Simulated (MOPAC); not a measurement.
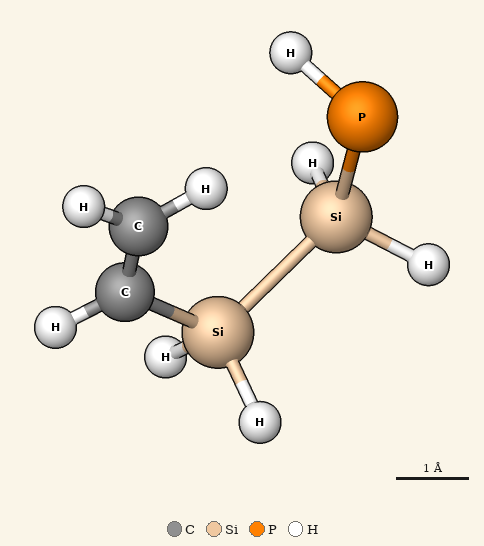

*The structure as given in the input (ball-and-stick view, seen at a tilt).*

C$_{2}$H$_{8}$PSi$_{2}$: molecular dynamics (part 1 of 2)

C$_{2}$H$_{8}$PSi$_{2}$, multiplicity 2, SMILES C=C[SiH2][SiH2][PH], computed with PM6, unrestricted, COSMO solvent methanol (MOPAC 23.2.5).

The geometry comes from this level: GFN2-xTB.

## What the program printed
```
DeprecationWarning: Use thermalize_momenta
Time[ps]      Etot[eV]     Epot[eV]     Ekin[eV]    T[K]
0.0000          -0.6762      -2.6516       1.9754  1175.6
0.0003          -0.6763      -2.6584       1.9821  1179.5
0.0005          -0.6767      -2.6211       1.9444  1157.1
0.0007          -0.6753      -2.5475       1.8722  1114.2
0.0010          -0.6756      -2.4537       1.7781  1058.1
0.0013          -0.6757      -2.3484       1.6727   995.4
0.0015          -0.6751      -2.2395       1.5645   931.0
0.0018          -0.6751      -2.1349       1.4598   868.7
0.0020          -0.6758      -2.0400       1.3641   811.8
0.0022          -0.6766      -1.9588       1.2822   763.0
0.0025          -0.6767      -1.8946       1.2178   724.7
0.0028          -0.6762      -1.8505       1.1742   698.8
0.0030          -0.6764      -1.8300       1.1536   686.5
0.0032          -0.6773      -1.8341       1.1567   688.4
0.0035          -0.6773      -1.8594       1.1821   703.5
0.0037          -0.6781      -1.9029       1.2248   728.9
0.0040          -0.6791      -1.9548       1.2757   759.2
0.0043          -0.6794      -2.0036       1.3242   788.0
0.0045          -0.6791      -2.0435       1.3644   812.0
0.0047          -0.6799      -2.0822       1.4023   834.5
0.0050          -0.6786      -2.1223       1.4437   859.1
0.0052          -0.6783      -2.1656       1.4873   885.1
0.0055          -0.6781      -2.2089       1.5308   911.0
0.0057          -0.6785      -2.2502       1.5717   935.3
0.0060          -0.6782      -2.2857       1.6075   956.7
0.0063          -0.6780      -2.3142       1.6362   973.7
0.0065          -0.6782      -2.3339       1.6557   985.3
0.0067          -0.6779      -2.3425       1.6646   990.6
0.0070          -0.6770      -2.3391       1.6621   989.1
0.0072          -0.6760      -2.3240       1.6480   980.7
0.0075          -0.6750      -2.2978       1.6228   965.7
0.0077          -0.6748      -2.2624       1.5876   944.8
0.0080          -0.6741      -2.2184       1.5443   919.0
0.0082          -0.6737      -2.1688       1.4951   889.7
E = -2.168796 eV
dipole (e A): [-0.472  -0.0333  0.701 ]
heat of formation (kcal/mol): -50.0136
final positions (A):
C    -1.343560    1.248005    0.763873
C    -0.561952    0.328456    1.521947
Si    0.884366   -0.482712    0.933641
Si    0.971079   -0.714028   -1.402799
P    -0.196310    0.623392   -2.467874
H    -1.188384    1.423633   -0.150426
H    -2.204901    1.720917    1.309963
H    -0.922560    0.305081    2.595205
H     0.960545   -1.850471    1.608313
H     2.355310    0.035099    1.048727
H     0.655888   -2.234568   -1.647872
H     2.348037   -0.838821   -2.174526
H    -1.533512    0.037123   -2.320239
```

## Trajectory as extended XYZ (Å, eV, eV/Å), 30 of the 34 frames kept, from step=0 to step=33
```
13
Properties=species:S:1:pos:R:3 step=0 time_fs=0.0 energy=-2.65163
C    -1.3725    1.2014    0.8318
C    -0.6101    0.3938    1.5494
Si    0.9411   -0.4832    0.9277
Si    0.9645   -0.8032   -1.3870
P    -0.2058    0.6842   -2.5247
H    -1.1608    1.4075   -0.2112
H    -2.2418    1.7006    1.2331
H    -0.8757    0.2289    2.5870
H     1.0148   -1.7686    1.6375
H     2.0996    0.3050    1.3717
H     0.5103   -2.1630   -1.7115
H     2.3404   -0.6957   -1.8854
H    -1.4040   -0.0076   -2.4183
13
Properties=species:S:1:pos:R:3 step=1 time_fs=0.2 energy=-2.65840
C    -1.3693    1.1996    0.8344
C    -0.6119    0.3948    1.5457
Si    0.9395   -0.4832    0.9285
Si    0.9654   -0.8012   -1.3870
P    -0.2056    0.6835   -2.5238
H    -1.1536    1.4069   -0.2305
H    -2.2347    1.6956    1.2376
H    -0.8797    0.2355    2.5833
H     1.0130   -1.7650    1.6347
H     2.1042    0.2927    1.3593
H     0.5163   -2.1698   -1.7108
H     2.3369   -0.7018   -1.8957
H    -1.4228   -0.0165   -2.4117
13
Properties=species:S:1:pos:R:3 step=2 time_fs=0.5 energy=-2.62107
C    -1.3662    1.1980    0.8367
C    -0.6135    0.3958    1.5421
Si    0.9379   -0.4832    0.9293
Si    0.9662   -0.7990   -1.3871
P    -0.2054    0.6828   -2.5228
H    -1.1466    1.4065   -0.2495
H    -2.2277    1.6907    1.2421
H    -0.8837    0.2418    2.5800
H     1.0113   -1.7618    1.6319
H     2.1091    0.2806    1.3469
H     0.5221   -2.1767   -1.7101
H     2.3338   -0.7080   -1.9061
H    -1.4425   -0.0256   -2.4051
13
Properties=species:S:1:pos:R:3 step=3 time_fs=0.8 energy=-2.54749
C    -1.3632    1.1965    0.8389
C    -0.6148    0.3965    1.5386
Si    0.9363   -0.4832    0.9301
Si    0.9670   -0.7968   -1.3871
P    -0.2051    0.6821   -2.5217
H    -1.1399    1.4062   -0.2678
H    -2.2210    1.6859    1.2465
H    -0.8876    0.2481    2.5770
H     1.0095   -1.7589    1.6293
H     2.1142    0.2687    1.3346
H     0.5277   -2.1839   -1.7094
H     2.3311   -0.7142   -1.9165
H    -1.4629   -0.0348   -2.3986
13
Properties=species:S:1:pos:R:3 step=5 time_fs=1.2 energy=-2.34844
C    -1.3581    1.1946    0.8421
C    -0.6167    0.3970    1.5325
Si    0.9329   -0.4832    0.9315
Si    0.9684   -0.7922   -1.3874
P    -0.2043    0.6804   -2.5195
H    -1.1278    1.4059   -0.3016
H    -2.2083    1.6771    1.2551
H    -0.8952    0.2599    2.5722
H     1.0062   -1.7542    1.6243
H     2.1254    0.2456    1.3104
H     0.5386   -2.1985   -1.7082
H     2.3271   -0.7264   -1.9376
H    -1.5041   -0.0528   -2.3861
13
Properties=species:S:1:pos:R:3 step=6 time_fs=1.5 energy=-2.23954
C    -1.3559    1.1941    0.8431
C    -0.6171    0.3967    1.5298
Si    0.9312   -0.4832    0.9321
Si    0.9690   -0.7898   -1.3875
P    -0.2039    0.6795   -2.5183
H    -1.1225    1.4057   -0.3166
H    -2.2024    1.6732    1.2593
H    -0.8989    0.2655    2.5704
H     1.0045   -1.7524    1.6220
H     2.1315    0.2344    1.2985
H     0.5439   -2.2059   -1.7075
H     2.3258   -0.7324   -1.9482
H    -1.5244   -0.0613   -2.3802
13
Properties=species:S:1:pos:R:3 step=7 time_fs=1.8 energy=-2.13492
C    -1.3540    1.1939    0.8438
C    -0.6172    0.3962    1.5273
Si    0.9295   -0.4831    0.9327
Si    0.9696   -0.7873   -1.3877
P    -0.2034    0.6784   -2.5171
H    -1.1176    1.4056   -0.3300
H    -2.1970    1.6696    1.2634
H    -0.9024    0.2709    2.5690
H     1.0029   -1.7512    1.6199
H     2.1380    0.2236    1.2867
H     0.5491   -2.2132   -1.7069
H     2.3249   -0.7383   -1.9588
H    -1.5441   -0.0693   -2.3744
13
Properties=species:S:1:pos:R:3 step=8 time_fs=2.0 energy=-2.03997
C    -1.3523    1.1941    0.8440
C    -0.6169    0.3953    1.5252
Si    0.9278   -0.4831    0.9333
Si    0.9702   -0.7848   -1.3879
P    -0.2030    0.6773   -2.5158
H    -1.1134    1.4054   -0.3418
H    -2.1920    1.6664    1.2674
H    -0.9059    0.2760    2.5681
H     1.0013   -1.7504    1.6180
H     2.1449    0.2130    1.2751
H     0.5541   -2.2204   -1.7062
H     2.3243   -0.7442   -1.9695
H    -1.5629   -0.0767   -2.3689
13
Properties=species:S:1:pos:R:3 step=9 time_fs=2.2 energy=-1.95878
C    -1.3509    1.1946    0.8437
C    -0.6163    0.3940    1.5233
Si    0.9260   -0.4831    0.9338
Si    0.9707   -0.7822   -1.3881
P    -0.2025    0.6761   -2.5144
H    -1.1097    1.4051   -0.3519
H    -2.1876    1.6636    1.2713
H    -0.9093    0.2808    2.5675
H     0.9997   -1.7501    1.6162
H     2.1521    0.2028    1.2636
H     0.5591   -2.2274   -1.7055
H     2.3242   -0.7501   -1.9801
H    -1.5808   -0.0833   -2.3636
13
Properties=species:S:1:pos:R:3 step=10 time_fs=2.5 energy=-1.89457
C    -1.3497    1.1954    0.8430
C    -0.6154    0.3924    1.5217
Si    0.9242   -0.4830    0.9343
Si    0.9711   -0.7796   -1.3884
P    -0.2021    0.6749   -2.5130
H    -1.1066    1.4049   -0.3601
H    -2.1836    1.6613    1.2751
H    -0.9126    0.2854    2.5674
H     0.9982   -1.7503    1.6146
H     2.1597    0.1929    1.2523
H     0.5640   -2.2341   -1.7047
H     2.3245   -0.7558   -1.9907
H    -1.5974   -0.0891   -2.3586
13
Properties=species:S:1:pos:R:3 step=11 time_fs=2.8 energy=-1.85045
C    -1.3488    1.1966    0.8419
C    -0.6141    0.3905    1.5204
Si    0.9224   -0.4829    0.9348
Si    0.9715   -0.7770   -1.3887
P    -0.2016    0.6735   -2.5116
H    -1.1041    1.4046   -0.3663
H    -2.1802    1.6595    1.2787
H    -0.9157    0.2897    2.5676
H     0.9966   -1.7509    1.6132
H     2.1676    0.1834    1.2413
H     0.5688   -2.2406   -1.7038
H     2.3250   -0.7614   -2.0013
H    -1.6128   -0.0941   -2.3538
13
Properties=species:S:1:pos:R:3 step=13 time_fs=3.2 energy=-1.83406
C    -1.3477    1.2000    0.8382
C    -0.6105    0.3857    1.5185
Si    0.9188   -0.4828    0.9356
Si    0.9721   -0.7715   -1.3893
P    -0.2007    0.6705   -2.5085
H    -1.1010    1.4038   -0.3727
H    -2.1751    1.6573    1.2858
H    -0.9214    0.2973    2.5691
H     0.9935   -1.7538    1.6110
H     2.1844    0.1652    1.2197
H     0.5782   -2.2523   -1.7018
H     2.3271   -0.7723   -2.0222
H    -1.6390   -0.1012   -2.3451
13
Properties=species:S:1:pos:R:3 step=14 time_fs=3.5 energy=-1.85940
C    -1.3475    1.2022    0.8357
C    -0.6083    0.3829    1.5181
Si    0.9169   -0.4827    0.9359
Si    0.9724   -0.7688   -1.3897
P    -0.2003    0.6689   -2.5069
H    -1.1005    1.4034   -0.3729
H    -2.1734    1.6570    1.2891
H    -0.9239    0.3007    2.5703
H     0.9920   -1.7560    1.6102
H     2.1933    0.1567    1.2092
H     0.5829   -2.2575   -1.7006
H     2.3284   -0.7776   -2.0325
H    -1.6497   -0.1034   -2.3411
13
Properties=species:S:1:pos:R:3 step=15 time_fs=3.8 energy=-1.90287
C    -1.3475    1.2046    0.8327
C    -0.6058    0.3797    1.5178
Si    0.9151   -0.4826    0.9362
Si    0.9726   -0.7660   -1.3901
P    -0.1999    0.6672   -2.5052
H    -1.1006    1.4029   -0.3711
H    -2.1723    1.6572    1.2923
H    -0.9263    0.3038    2.5717
H     0.9905   -1.7587    1.6095
H     2.2025    0.1484    1.1989
H     0.5874   -2.2622   -1.6993
H     2.3300   -0.7827   -2.0427
H    -1.6587   -0.1044   -2.3375
13
Properties=species:S:1:pos:R:3 step=16 time_fs=4.0 energy=-1.95481
C    -1.3477    1.2073    0.8294
C    -0.6030    0.3763    1.5178
Si    0.9132   -0.4826    0.9364
Si    0.9727   -0.7632   -1.3906
P    -0.1995    0.6654   -2.5035
H    -1.1014    1.4025   -0.3673
H    -2.1718    1.6579    1.2954
H    -0.9285    0.3065    2.5734
H     0.9889   -1.7618    1.6090
H     2.2118    0.1405    1.1888
H     0.5919   -2.2663   -1.6979
H     2.3317   -0.7877   -2.0527
H    -1.6659   -0.1045   -2.3341
13
Properties=species:S:1:pos:R:3 step=17 time_fs=4.2 energy=-2.00359
C    -1.3479    1.2102    0.8258
C    -0.6001    0.3728    1.5179
Si    0.9114   -0.4825    0.9366
Si    0.9728   -0.7603   -1.3910
P    -0.1991    0.6635   -2.5018
H    -1.1028    1.4021   -0.3616
H    -2.1718    1.6590    1.2983
H    -0.9305    0.3089    2.5753
H     0.9874   -1.7653    1.6087
H     2.2214    0.1328    1.1790
H     0.5963   -2.2698   -1.6963
H     2.3336   -0.7925   -2.0626
H    -1.6713   -0.1035   -2.3311
13
Properties=species:S:1:pos:R:3 step=18 time_fs=4.5 energy=-2.04352
C    -1.3482    1.2131    0.8220
C    -0.5971    0.3692    1.5182
Si    0.9095   -0.4824    0.9368
Si    0.9729   -0.7575   -1.3915
P    -0.1988    0.6616   -2.5000
H    -1.1048    1.4017   -0.3540
H    -2.1723    1.6607    1.3010
H    -0.9322    0.3111    2.5772
H     0.9859   -1.7693    1.6085
H     2.2310    0.1254    1.1693
H     0.6007   -2.2727   -1.6945
H     2.3355   -0.7972   -2.0722
H    -1.6749   -0.1015   -2.3284
13
Properties=species:S:1:pos:R:3 step=19 time_fs=4.8 energy=-2.08217
C    -1.3484    1.2161    0.8180
C    -0.5941    0.3656    1.5185
Si    0.9077   -0.4823    0.9369
Si    0.9729   -0.7546   -1.3921
P    -0.1985    0.6595   -2.4981
H    -1.1075    1.4013   -0.3447
H    -2.1733    1.6629    1.3036
H    -0.9336    0.3128    2.5793
H     0.9843   -1.7736    1.6084
H     2.2408    0.1182    1.1598
H     0.6050   -2.2750   -1.6926
H     2.3374   -0.8017   -2.0816
H    -1.6766   -0.0985   -2.3259
```

Run time: the MOPAC run behind this (13 atoms in its input) needed 5.7 s of wall time on one thread of Arm Neoverse N1. The host was shared with other jobs, which can slow a run.
